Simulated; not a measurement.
# Ti2H3: one candidate of a structure search, part 3 of 3

Aim: relax a trial structure of Ti2H3 and see where it ends.

DFT PBE, scalar-relativistic, plane waves, PAW. The steps go on from the part before.

## (6) Full relaxation

The end of the coarse run is made exact in the group found at a tolerance of 0.06 Å and reduced to its primitive cell.

Contents of input.yaml:

```yaml
crystal:
  lattice:
    - [2.9421722953, 0.0, 0.0]
    - [0.0, 2.1872360102, 3.6307081816]
    - [0.0, -2.1872360102, 3.6307081816]
  atoms:
    - { symbol: Ti, position: [0.5, 0.389608353, 0.389608353] }
    - { symbol: Ti, position: [0.0, 0.0496698924, 0.0496698924] }
    - { symbol: H, position: [0.5, 0.3814079731, 0.8879607653] }
    - { symbol: H, position: [0.5, 0.8879607653, 0.3814079731] }
    - { symbol: H, position: [0.5, 0.8815973064, 0.8815973064] }
basis:
  ecutwfc: 420
kpoints:
  mp_grid: { grid: [12, 10, 10] }
hamiltonian:
  xc: pbe
scf:
  occupations: { method: gaussian, width: 0.1 }
output:
  forces: true
  stress: true
  eigenvalues: true
  write_density: true
  write_potential: true
  elf: true
  volumetric_format: npy
relax:
  adjacent_minimum: "off"
  f_tol: 0.01
  max_steps: 80
  cell: { stress_tol: 0.05 }
```

On the command line:

```console
dft run input.yaml --threads 1 --pin off --max-ram 2560MiB --backend cpu --events-out ev --progress --plain --runs-dir out
```

The program printed:

```text
Warning: RAYON_NUM_THREADS=1 ignored (pool sized by the plan → 1); use --threads N
Engine: dft, x86_64-unknown-linux-gnu
Pseudopotentials: kind: paw
Pseudopotential: Ti, paw, valence charge 12, recommended cutoff 420 eV (normal), Ti.paw
Pseudopotential: H, paw, valence charge 1, recommended cutoff 420 eV (normal), H.paw
Functional definition: PBE
  parameter kappa = 0.804
  parameter beta = 0.06672455060314922
  exchange = pbe_x(kappa = kappa, mu = beta*pi^2/3)
  correlation = pbe_c(beta = beta)
Crystal: 5 atoms, lattice volume = 46.729 Å³
Basis set: ecut = 420 eV, 899 PW (Γ), exchange–correlation on 40×60×60 points (8 copies of the dense FFT grid, shifted against one another)
Bands: 19, of which v1, the nominal top of the filled ones, is band 14 counted from 1 (13 counted from 0)
Symmetry: 4 space group operations
Space group: Amm2 (ITA 38), of the structure as read, at distance tolerance 3.6e-5 Å
k-points: 217 of 1200 (time reversal used)
Non-local potential: Ti, projectors of the file, l = 0: 3, l = 1: 2, l = 2: 3, l = 3: 1
Non-local potential: H, projectors of the file, l = 0: 2, l = 1: 1
PAW form: soft (Blöchl's): semilocal exchange-correlation on the pseudo side does not see the compensation charge
PAW one-centre angular grid: Ti, 590 points (default); XC on 64 Gauss nodes
PAW one-centre angular grid: H, 110 points (default); XC on 64 Gauss nodes
Initial density: superposition of atomic densities (neutral atoms: chi_scale 0, normalization atom), corrected by the library's trained network
Initial wavefunctions: pseudopotential atomic-orbital guess
Functional: x = pbe(κ = 0.804, μ = 0.2195149727645171), c = pbe(β = 0.06672455060314922)
SCF iter   1: F=—  HF=-5047.462746 eV  |F-HF|=—  |Δ(HF+E_count)|=         —  Δρ=2.01e-2  dr2=2.89e-1  ethr=1.77e-3  ⟨swp⟩=4.1  Hψ=17490  notcnv=0
preconditioner: auto → none  [metal: Δε(μ)=0.009 eV  Ē_g=4.862 eV  σ=0.100 eV  W_gap=0.05  n_scr=8 (ndim 8)  ℏωp=18.0 eV  f_vac=0.000  D(μ)=4.47/eV (n_scr^D=56)  sad-step TF]
SCF iter   2: F=—  HF=-5047.443074 eV  |F-HF|=—  |Δ(HF+E_count)|=   1.97e-2  Δρ=1.55e-2  dr2=2.04e-1  ethr=1.07e-3  ⟨swp⟩=1.0  Hψ=5867  notcnv=0
SCF iter   3: F=—  HF=-5047.423849 eV  |F-HF|=—  |Δ(HF+E_count)|=   1.92e-2  Δρ=2.68e-3  dr2=4.49e-3  ethr=7.57e-4  ⟨swp⟩=2.0  Hψ=5116  notcnv=0  defer=3
SCF iter   4: F=—  HF=-5047.423644 eV  |F-HF|=—  |Δ(HF+E_count)|=   2.06e-4  Δρ=7.11e-4  dr2=1.89e-4  ethr=1.66e-5  ⟨swp⟩=2.2  Hψ=5376  notcnv=0  defer=3
SCF iter   5: F=—  HF=-5047.423617 eV  |F-HF|=—  |Δ(HF+E_count)|=   2.70e-5  Δρ=2.62e-4  dr2=3.20e-5  ethr=7.00e-7  ⟨swp⟩=2.5  Hψ=6804  notcnv=0  defer=3
SCF iter   6: F=—  HF=-5047.423655 eV  |F-HF|=—  |Δ(HF+E_count)|=   3.86e-5  Δρ=4.79e-5  dr2=8.96e-7  ethr=1.18e-7  ⟨swp⟩=2.0  Hψ=5368  notcnv=0  defer=136
SCF iter   7: F=—  HF=-5047.423655 eV  |F-HF|=—  |Δ(HF+E_count)|=   1.40e-7  Δρ=1.11e-5  dr2=1.13e-7  ethr=3.70e-10  ⟨swp⟩=11.0  Hψ=26804  notcnv=0
SCF iter   8: F=-5047.423655 eV  HF=-5047.423655 eV  |F-HF|=1.76e-9  |Δ(HF+E_count)|=   2.00e-8  Δρ=2.73e-6  dr2=3.71e-9  ethr=3.70e-10  ⟨swp⟩=7.0  Hψ=20420  notcnv=0
SCF 1 converged in 8 iterations: F = -5047.423655 eV  dr2 = 3.71e-9
relax step   1: F+E_penalty+E_count = -5047.42365497 eV  Δ(F+E_penalty+E_count) = +0.000e0 eV  max|allowed force component| = 4.952e-2 eV/Å  Δτ_max = 0.0000 Å  P = -0.009 GPa  Ω = 46.729 Å³  (8 SCF iters, dr2 threshold 1.00e-7 eV, accepted)
Crystal: 5 atoms, lattice volume = 46.962 Å³
Basis set: ecut = 420 eV, 915 PW (Γ), exchange–correlation on 40×60×60 points (8 copies of the dense FFT grid, shifted against one another)
Initial density: handed on by an earlier stage of this run
Initial wavefunctions: those handed on with the density
iter 1 solved again at ethr=1.22e-5 eV; its pass at ethr=3.10e-3 eV (dr2=3.30e-3 eV) is discarded
SCF iter   1: F=—  HF=-5047.424545 eV  |F-HF|=—  |Δ(HF+E_count)|=         —  Δρ=2.12e-3  dr2=3.37e-3  ethr=1.22e-5  ⟨swp⟩=2.3  Hψ=23438  notcnv=0
preconditioner: auto → none  [metal: Δε(μ)=0.007 eV  Ē_g=4.856 eV  σ=0.100 eV  W_gap=0.04  n_scr=8 (ndim 8)  ℏωp=18.0 eV  f_vac=0.000  D(μ)=4.60/eV (n_scr^D=56)]
SCF iter   2: F=—  HF=-5047.424228 eV  |F-HF|=—  |Δ(HF+E_count)|=   3.18e-4  Δρ=9.21e-4  dr2=4.96e-4  ethr=1.22e-5  ⟨swp⟩=1.1  Hψ=4206  notcnv=0
SCF iter   3: F=—  HF=-5047.424243 eV  |F-HF|=—  |Δ(HF+E_count)|=   1.52e-5  Δρ=3.03e-4  dr2=5.24e-5  ethr=1.84e-6  ⟨swp⟩=1.9  Hψ=4672  notcnv=0
SCF iter   4: F=—  HF=-5047.424237 eV  |F-HF|=—  |Δ(HF+E_count)|=   5.68e-6  Δρ=6.04e-5  dr2=9.37e-7  ethr=1.94e-7  ⟨swp⟩=2.0  Hψ=5258  notcnv=0
iter 5 did not close the SCF: its close was put off for the readings that it lacked (scf_convergence_deferred on its scf_iter line)
SCF iter   5: F=-5047.424237 eV  HF=-5047.424237 eV  |F-HF|=4.13e-9  |Δ(HF+E_count)|=   1.47e-7  Δρ=1.53e-5  dr2=6.32e-8  ethr=3.47e-9  ⟨swp⟩=2.3  Hψ=5900  notcnv=0
SCF iter   6: F=-5047.424237 eV  HF=-5047.424237 eV  |F-HF|=8.02e-9  |Δ(HF+E_count)|=   1.21e-8  Δρ=3.78e-6  dr2=1.13e-8  ethr=2.34e-10  ⟨swp⟩=5.3  Hψ=22062  notcnv=0
SCF 2 converged in 6 iterations: F = -5047.424237 eV  dr2 = 1.13e-8
relax step   2: F+E_penalty+E_count = -5047.42423739 eV  Δ(F+E_penalty+E_count) = -5.824e-4 eV  max|allowed force component| = 4.374e-2 eV/Å  Δτ_max = 0.0160 Å  P = -0.119 GPa  Ω = 46.962 Å³  energy of the carried Pulay correction = -2.040e-4 eV  (6 SCF iters, dr2 threshold 5.00e-7 eV, accepted)
Crystal: 5 atoms, lattice volume = 46.836 Å³
Basis set: ecut = 420 eV, 907 PW (Γ), exchange–correlation on 40×60×60 points (8 copies of the dense FFT grid, shifted against one another)
iter 1 solved again at ethr=1.11e-6 eV; its pass at ethr=3.10e-3 eV (dr2=3.01e-4 eV) is discarded
SCF iter   1: F=—  HF=-5047.425116 eV  |F-HF|=—  |Δ(HF+E_count)|=         —  Δρ=7.92e-4  dr2=3.01e-4  ethr=1.11e-6  ⟨swp⟩=2.0  Hψ=23386  notcnv=0
preconditioner: auto → none  [metal: Δε(μ)=0.002 eV  Ē_g=4.865 eV  σ=0.100 eV  W_gap=0.01  n_scr=8 (ndim 8)  ℏωp=18.0 eV  f_vac=0.000  D(μ)=4.63/eV (n_scr^D=56)]
SCF iter   2: F=—  HF=-5047.425095 eV  |F-HF|=—  |Δ(HF+E_count)|=   2.07e-5  Δρ=3.54e-4  dr2=4.69e-5  ethr=1.11e-6  ⟨swp⟩=1.8  Hψ=4663  notcnv=0
SCF iter   3: F=—  HF=-5047.425140 eV  |F-HF|=—  |Δ(HF+E_count)|=   4.53e-5  Δρ=1.11e-4  dr2=5.62e-6  ethr=1.74e-7  ⟨swp⟩=2.1  Hψ=4777  notcnv=0
iter 4 did not close the SCF: its close was put off for the readings that it lacked (scf_convergence_deferred on its scf_iter line)
SCF iter   4: F=-5047.425140 eV  HF=-5047.425140 eV  |F-HF|=2.88e-9  |Δ(HF+E_count)|=   6.19e-7  Δρ=2.26e-5  dr2=1.29e-7  ethr=2.08e-8  ⟨swp⟩=2.1  Hψ=5619  notcnv=0
iter 5 did not close the SCF: its close was put off for the readings that it lacked (scf_convergence_deferred on its scf_iter line)
SCF iter   5: F=-5047.425140 eV  HF=-5047.425140 eV  |F-HF|=4.48e-9  |Δ(HF+E_count)|=   1.77e-8  Δρ=7.19e-6  dr2=1.63e-8  ethr=4.77e-10  ⟨swp⟩=2.0  Hψ=6083  notcnv=0
SCF iter   6: F=-5047.425140 eV  HF=-5047.425140 eV  |F-HF|=1.62e-10  |Δ(HF+E_count)|=   1.16e-9  Δρ=1.81e-6  dr2=9.13e-10  ethr=6.02e-11  ⟨swp⟩=5.0  Hψ=20675  notcnv=0
SCF 3 converged in 6 iterations: F = -5047.425140 eV  dr2 = 9.13e-10
relax step   3: F+E_penalty+E_count = -5047.42513970 eV  Δ(F+E_penalty+E_count) = -9.023e-4 eV  max|allowed force component| = 1.688e-2 eV/Å  Δτ_max = 0.0086 Å  P = +0.055 GPa  Ω = 46.836 Å³  energy of the carried Pulay correction = -9.420e-5 eV  (6 SCF iters, dr2 threshold 1.29e-7 eV, accepted)
iter 1 solved again at ethr=4.91e-6 eV; its pass at ethr=3.10e-3 eV (dr2=1.33e-3 eV) is discarded
SCF iter   1: F=—  HF=-5047.426131 eV  |F-HF|=—  |Δ(HF+E_count)|=         —  Δρ=2.75e-3  dr2=1.31e-3  ethr=4.91e-6  ⟨swp⟩=2.0  Hψ=24852  notcnv=0
preconditioner: auto → none  [metal: Δε(μ)=0.002 eV  Ē_g=4.863 eV  σ=0.100 eV  W_gap=0.01  n_scr=8 (ndim 8)  ℏωp=18.0 eV  f_vac=0.000  D(μ)=4.75/eV (n_scr^D=58)]
SCF iter   2: F=—  HF=-5047.426160 eV  |F-HF|=—  |Δ(HF+E_count)|=   2.93e-5  Δρ=1.31e-3  dr2=2.37e-4  ethr=4.84e-6  ⟨swp⟩=1.0  Hψ=4123  notcnv=0
SCF iter   3: F=—  HF=-5047.426237 eV  |F-HF|=—  |Δ(HF+E_count)|=   7.67e-5  Δρ=2.09e-4  dr2=1.09e-5  ethr=8.79e-7  ⟨swp⟩=2.0  Hψ=5897  notcnv=0
SCF iter   4: F=—  HF=-5047.426278 eV  |F-HF|=—  |Δ(HF+E_count)|=   4.09e-5  Δρ=4.90e-5  dr2=1.87e-6  ethr=4.02e-8  ⟨swp⟩=2.0  Hψ=6375  notcnv=0
iter 5 did not close the SCF: its close was put off for the readings that it lacked (scf_convergence_deferred on its scf_iter line)
SCF iter   5: F=-5047.426277 eV  HF=-5047.426277 eV  |F-HF|=3.54e-9  |Δ(HF+E_count)|=   4.51e-7  Δρ=1.35e-5  dr2=3.60e-8  ethr=6.92e-9  ⟨swp⟩=2.0  Hψ=5340  notcnv=0
SCF iter   6: F=-5047.426277 eV  HF=-5047.426277 eV  |F-HF|=3.94e-10  |Δ(HF+E_count)|=   1.19e-8  Δρ=3.21e-6  dr2=2.54e-9  ethr=1.33e-10  ⟨swp⟩=5.1  Hψ=21688  notcnv=0
SCF 4 converged in 6 iterations: F = -5047.426277 eV  dr2 = 2.54e-9
relax step   4: F+E_penalty+E_count = -5047.42627739 eV  Δ(F+E_penalty+E_count) = -1.138e-3 eV  max|allowed force component| = 3.998e-3 eV/Å  Δτ_max = 0.0234 Å  P = +0.040 GPa  Ω = 46.836 Å³  energy of the carried Pulay correction = -9.438e-5 eV  (6 SCF iters, dr2 threshold 1.14e-7 eV, accepted)
Crystal: 5 atoms, lattice volume = 46.869 Å³
iter 1 solved again at ethr=1.81e-7 eV; its pass at ethr=3.10e-3 eV (dr2=4.90e-5 eV) is discarded
SCF iter   1: F=—  HF=-5047.426252 eV  |F-HF|=—  |Δ(HF+E_count)|=         —  Δρ=4.86e-4  dr2=3.80e-5  ethr=1.81e-7  ⟨swp⟩=2.1  Hψ=23803  notcnv=0
preconditioner: auto → none  [metal: Δε(μ)=0.001 eV  Ē_g=4.857 eV  σ=0.100 eV  W_gap=0.01  n_scr=8 (ndim 8)  ℏωp=18.0 eV  f_vac=0.000  D(μ)=4.75/eV (n_scr^D=58)]
SCF iter   2: F=—  HF=-5047.426293 eV  |F-HF|=—  |Δ(HF+E_count)|=   4.09e-5  Δρ=2.32e-4  dr2=6.79e-6  ethr=1.41e-7  ⟨swp⟩=1.2  Hψ=4225  notcnv=0
SCF iter   3: F=—  HF=-5047.426294 eV  |F-HF|=—  |Δ(HF+E_count)|=   1.08e-6  Δρ=4.72e-5  dr2=6.70e-7  ethr=2.51e-8  ⟨swp⟩=2.3  Hψ=5562  notcnv=0
SCF iter   4: F=—  HF=-5047.426294 eV  |F-HF|=—  |Δ(HF+E_count)|=   4.81e-8  Δρ=1.04e-5  dr2=4.10e-8  ethr=2.48e-9  ⟨swp⟩=2.8  Hψ=7040  notcnv=0
iter 5 did not close the SCF: its close was put off for the readings that it lacked (scf_convergence_deferred on its scf_iter line)
SCF iter   5: F=-5047.426294 eV  HF=-5047.426294 eV  |F-HF|=3.24e-10  |Δ(HF+E_count)|=   5.76e-9  Δρ=2.12e-6  dr2=1.21e-9  ethr=1.52e-10  ⟨swp⟩=2.3  Hψ=5925  notcnv=0
SCF iter   6: F=-5047.426294 eV  HF=-5047.426294 eV  |F-HF|=6.09e-11  |Δ(HF+E_count)|=  9.82e-11  Δρ=7.59e-7  dr2=1.91e-10  ethr=4.48e-12  ⟨swp⟩=4.2  Hψ=20105  notcnv=0
SCF 5 converged in 6 iterations: F = -5047.426294 eV  dr2 = 1.91e-10
relax step   5: F+E_penalty+E_count = -5047.42629435 eV  Δ(F+E_penalty+E_count) = -1.696e-5 eV  max|allowed force component| = 1.570e-3 eV/Å  Δτ_max = 0.0043 Å  P = -0.024 GPa  Ω = 46.869 Å³  energy of the carried Pulay correction = -1.227e-4 eV  (6 SCF iters, dr2 threshold 1.90e-8 eV, accepted)
Initial wavefunctions: pseudopotential atomic-orbital guess (no wavefunctions were taken with the density)
iter 1 solved again at ethr=7.56e-9 eV; its pass at ethr=3.10e-3 eV (dr2=2.04e-6 eV) is discarded
SCF iter   1: F=—  HF=-5047.426357 eV  |F-HF|=—  |Δ(HF+E_count)|=         —  Δρ=2.16e-4  dr2=6.32e-7  ethr=7.56e-9  ⟨swp⟩=3.5  Hψ=29693  notcnv=0
preconditioner: auto → none  [metal: Δε(μ)=0.002 eV  Ē_g=4.858 eV  σ=0.100 eV  W_gap=0.01  n_scr=8 (ndim 8)  ℏωp=18.0 eV  f_vac=0.000  D(μ)=4.75/eV (n_scr^D=56)]
SCF iter   2: F=—  HF=-5047.426501 eV  |F-HF|=—  |Δ(HF+E_count)|=   1.44e-4  Δρ=1.08e-4  dr2=1.60e-7  ethr=2.34e-9  ⟨swp⟩=2.0  Hψ=4770  notcnv=0
SCF iter   3: F=—  HF=-5047.426536 eV  |F-HF|=—  |Δ(HF+E_count)|=   3.46e-5  Δρ=2.90e-6  dr2=4.83e-9  ethr=5.91e-10  ⟨swp⟩=2.0  Hψ=5071  notcnv=0
SCF iter   4: F=—  HF=-5047.426536 eV  |F-HF|=—  |Δ(HF+E_count)|=   2.08e-9  Δρ=5.76e-7  dr2=7.81e-11  ethr=1.79e-11  ⟨swp⟩=2.0  Hψ=5388  notcnv=0
iter 5 did not close the SCF: its close was put off for the readings that it lacked (scf_convergence_deferred on its scf_iter line)
SCF iter   5: F=-5047.426536 eV  HF=-5047.426536 eV  |F-HF|=3.09e-11  |Δ(HF+E_count)|=  5.82e-11  Δρ=2.21e-7  dr2=1.21e-11  ethr=1.00e-12  ⟨swp⟩=2.3  Hψ=5710  notcnv=0
SCF iter   6: F=-5047.426536 eV  HF=-5047.426536 eV  |F-HF|=6.37e-12  |Δ(HF+E_count)|=  2.82e-11  Δρ=8.81e-8  dr2=1.37e-12  ethr=1.00e-12  ⟨swp⟩=4.0  Hψ=16192  notcnv=0
SCF 6 converged in 6 iterations: F = -5047.426536 eV  dr2 = 1.37e-12
relax step   6: F+E_penalty+E_count = -5047.42653566 eV  Δ(F+E_penalty+E_count) = -2.413e-4 eV  max|allowed force component| = 1.531e-3 eV/Å  Δτ_max = 0.0000 Å  P = -0.020 GPa  Ω = 46.869 Å³  stress off target by 3.89e-2 GPa  SCF on the basis re-selected at this cell (its energy is not comparable with the rows above)  (6 SCF iters)
basis re-selected at this cell: Δ(F+E_penalty+E_count) = -2.413e-4 eV, ΔP = +0.004 GPa vs the last step (what re-selecting the basis moved, of the pressure what is left beyond the Pulay correction that the steps carried, after the strain that the cell walked since its last selection, with what the two solves' SCF thresholds leave and, on support functions, any second-order correction that the steps lacked; it is no measure of the basis error at this ecutwfc). This SCF's stress stands 3.89e-2 GPa from its target on what of the cell is left free (relax.cell.stress_tol is 5.00e-2 GPa) and its largest allowed force component is 1.53e-3 eV/Å (relax.f_tol is 1.00e-2 eV/Å): within both
SCF converged after 6 iterations
Free energy (F): -5047.426536 eV
Harris-Foulkes:  -5047.426536 eV  (|F-HF|=6.37e-12)
Internal energy: -5047.402784 eV  (E = F + TS)
E sigma→0 (E₀):  -5047.414660 eV
Entropy (-TS):   -0.023752 eV (-4.750 meV/atom)
Fermi energy:    10.118044 eV
--- Per-component energies (eV) ---
  E_band       = -388.183323
  E_kinetic    = 586.913900
  E_local      = -2028.099557  (includes V_loc(G=0)·N_el)
  E_nonlocal   = 20.034844
  E_hartree    = 828.156028
  E_xc         = -222.689493
  E_vxc        = -279.901361  (∫ρ·V_xc dr)
  E_paw        = -2096.625697  (= ΣΔE_a)
  E_vpaw       = -343.439650  (= ΣTr[D̂ρ^β])
  E_aug_tail   = -0.003519  (compensation charges beyond the density's cutoff)
  E_ewald      = -2135.089290
  E_smearing   = -0.023752  (= −TS)
  E_closure    = -0.000000  (closes the sum)
  Σ components = -5047.426536   (vs F -5047.426536, Δ=0.00e0)
--- Forces (eV/Å), atoms counted from 1 ---
  atom   1  Ti     0.00000000     0.00000000    -0.00089251
  atom   2  Ti     0.00000000     0.00000000     0.00048631
  atom   3  H      0.00000000    -0.00095515    -0.00056250
  atom   4  H      0.00000000     0.00095515    -0.00056250
  atom   5  H      0.00000000     0.00000000     0.00153116
  max |Σ_I F_I| component: 3.13e-8 eV/Å
--- Stress (GPa, compression-positive) ---
       -0.027059       0.000000       0.000000
        0.000000      -0.038929       0.000000
        0.000000       0.000000       0.006615
  P = ⅓ Tr σ = -0.0198 GPa (-0.198 kbar)
--- Band table (eV; the first three rows and the last of 217) ---
  k-point 0: bands = ["-46.8463", "-46.6548", "-23.2584", "-23.2581", "-22.9860", "-22.8195", "-22.8169", "-22.6862", "0.9159", "6.4041", "6.4399", "7.7576", "10.3477", "10.3489", "10.6371", "11.2350", "11.2413", "12.8703", "12.8773"]
  k-point 1: bands = ["-46.8441", "-46.6570", "-23.2626", "-23.2550", "-22.9830", "-22.8229", "-22.8147", "-22.6893", "1.0221", "6.1948", "6.5032", "7.8231", "10.2736", "10.3449", "10.7214", "11.2083", "11.2448", "12.8289", "12.9080"]
  k-point 2: bands = ["-46.8381", "-46.6629", "-23.2735", "-23.2465", "-22.9748", "-22.8368", "-22.8049", "-22.6976", "1.3304", "5.6817", "6.7055", "7.9088", "10.1726", "10.3235", "10.7983", "11.1324", "11.2637", "12.7163", "12.9961"]
  k-point 216: bands = ["-46.7805", "-46.6425", "-23.4668", "-23.1573", "-23.1418", "-23.0167", "-22.8558", "-22.7456", "4.2366", "5.1554", "6.0875", "8.4180", "9.5868", "10.6217", "10.6768", "11.1236", "11.8790", "12.0222", "13.2745"]
--- Relaxed structure (5 steps of the walk, 5 accepted, 1 SCFs on fresh bases) ---
  F+E_penalty+E_count = -5047.42653566 eV   max|allowed force component| = 1.531e-3 eV/Å   (the final SCF, on the basis selected at the relaxed cell)
  cell:  # Å, volume = 46.8688 Å³
    - [2.934309481227188, 0.0, 0.0]
    - [0.0, 2.1504363605477432, 3.713821152779748]
    - [0.0, -2.1504363605477432, 3.713821152779748]
  atoms:
    - { symbol: Ti, position: [0.49999999999999994, 0.38506462937953206, 0.38506462937953206] }
    - { symbol: Ti, position: [2.632471198940746e-122, 0.05126000268651222, 0.05126000268651222] }
    - { symbol: H, position: [0.49999999999999994, 0.3831488798284239, 0.8856735573216652] }
    - { symbol: H, position: [0.49999999999999994, 0.8856735573216652, 0.3831488798284239] }
    - { symbol: H, position: [0.49999999999999994, 0.8850972209838662, 0.8850972209838662] }
```

Wall time 62 s (1 thread of Intel Xeon 6975P-C (Granite Rapids), shared host); peak memory 0.53 GiB.

Relaxation path:

| step | energy from step 1 (eV/cell) | largest force component (eV/Å) | pressure (GPa) | volume (Å³) |
| --- | --- | --- | --- | --- |
| 1 | 0.0000 | 0.0495 | -0.01 | 46.73 |
| 2 | -0.0006 | 0.0437 | -0.12 | 46.96 |
| 3 | -0.0015 | 0.0169 | 0.06 | 46.84 |
| 4 | -0.0026 | 0.0040 | 0.04 | 46.84 |
| 5 | -0.0026 | 0.0016 | -0.02 | 46.87 |
| 6 | -0.0029 | 0.0015 | -0.02 | 46.87 |

Step 1 is the start. Step 6 repeats the geometry before it on a plane-wave basis chosen anew for that cell, so its energy need not be comparable with the rows above.

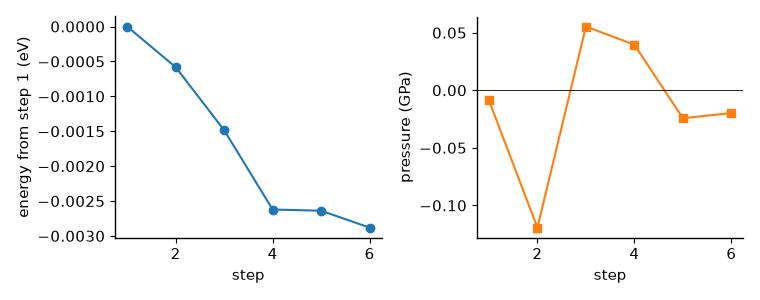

Energy and pressure along the relaxation.

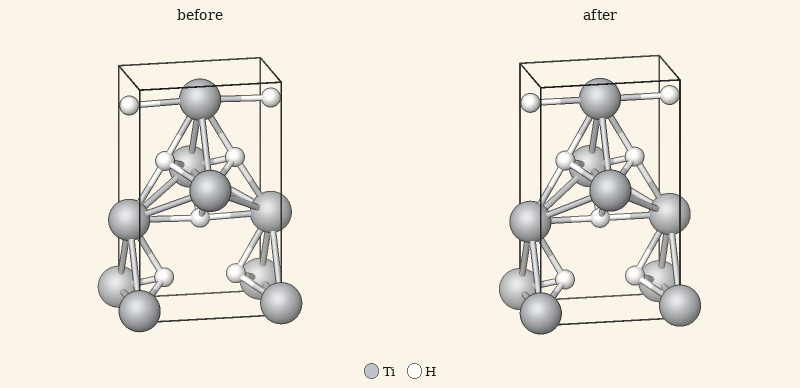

Before and after, at one scale.

Lengths and angles in the start's conventional setting:

|  | before | after | change |
| --- | --- | --- | --- |
| a (Å) | 2.942 | 2.934 | -0.3 % |
| b (Å) | 4.374 | 4.301 | -1.7 % |
| c (Å) | 7.261 | 7.428 | +2.3 % |
| volume (Å³/atom) | 9.35 | 9.37 | +0.3 % |
| shortest distance (Å) | 1.911 | 1.917 | +0.3 % |
| space group (0.01 Å) | Amm2 | Amm2 | same |

The run keeps the 4 symmetry operations of the start, so it could not have lowered the symmetry.

The maps below are laid out on this run's own conventional cell (a, b, c = 2.934, 4.301, 7.428 Å).

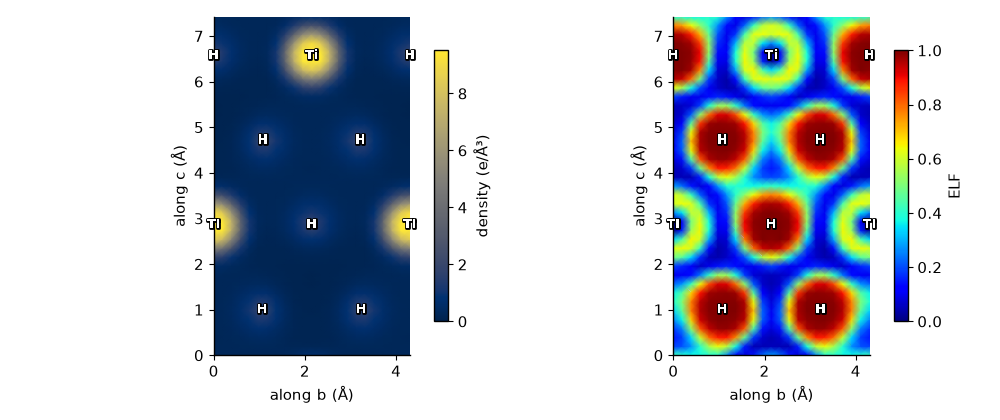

Density (left) and ELF (right) in a lattice plane of the grid's cell (edges 4.30 and 7.43 Å, at 0.500 of the third edge), which holds Ti and H. Only atoms in the plane are labelled. Both are smooth fields of the valence electrons: close to the nuclei they are not physical.

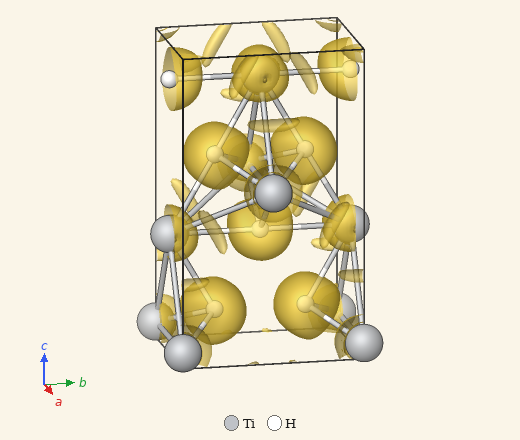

Surface of ELF = 0.59, drawn in one cell.

Maxima of ELF outside the ion cores: 1.00 at H; 0.65 between the atoms, 1.6 Å from Ti.

## (7) Summary of results

This closing draws on all 3 parts. Changes of volume or cell count from the first structure of part 1.

| quantity | value |
| --- | --- |
| symmetry at the end (tolerance 0.05 Å) | space group P-6m2 (No. 187) |
| conventional cell | a = 4.291 Å, b = 4.291 Å, c = 2.934 Å, α = 90.00°, β = 90.00°, γ = 120.00° |
| volume | 9.37 Å³/atom |
| energy over the elements (uncorrected; H, N, O, F and Cl as molecules) | -0.09 eV/atom |
| gap on the mesh | none (metal) |

**Reading.** The symmetry goes from space group Amm2 (No. 38) to space group P-6m2 (No. 187) (read at 0.05 Å; 0.001 Å gives Amm2 (No. 38)), and the volume per atom shrinks by 10.8 % from the first guess. It lies below the elements, which doesn't yet make it stable: competing phases were not computed in this session. No finished test with a distortion of lower symmetry is shown, so the end may be a saddle point. Other magnetic orders were not searched.
